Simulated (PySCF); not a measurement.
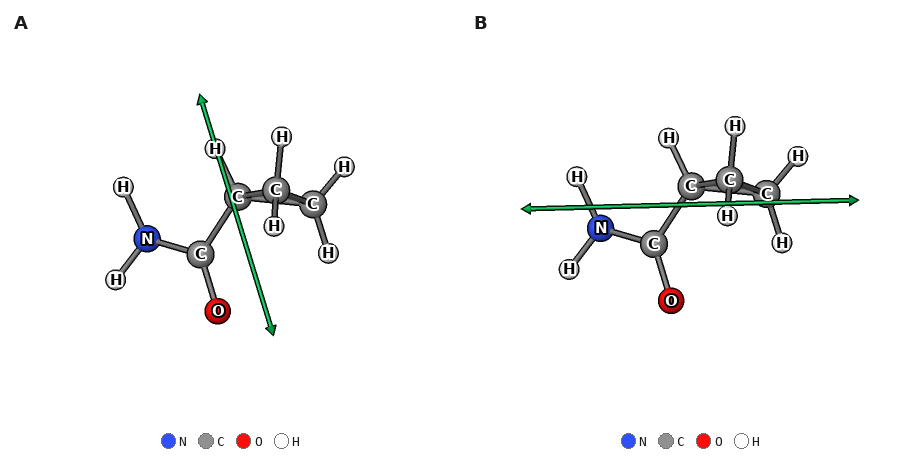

The double arrows show the directions of two transition dipoles from the ground state (lengths mean nothing). Geometry: a distorted geometry made from a computed GFN2-xTB structure, not a minimum. Level of theory: TDDFT CAM-B3LYP/def2-SVPD, vertical, gas phase, core orbitals frozen in the response (PySCF 2.14.0).

Question. One belongs to singlet state 3 and one to singlet state 4. Which is which?

Answer. A: state 4, 7.63 eV (162 nm), oscillator strength 0.039, of mixed character, with the largest part HOMO−1 → LUMO+1 (weight 0.24).
B: state 3, 7.08 eV (175 nm), oscillator strength 0.022, mainly HOMO−1 → LUMO (weight 0.54).

The TDDFT CAM-B3LYP/def2-SVPD run behind this (13 atoms in its input) needed 24 s of wall time on one thread (processor not recorded).
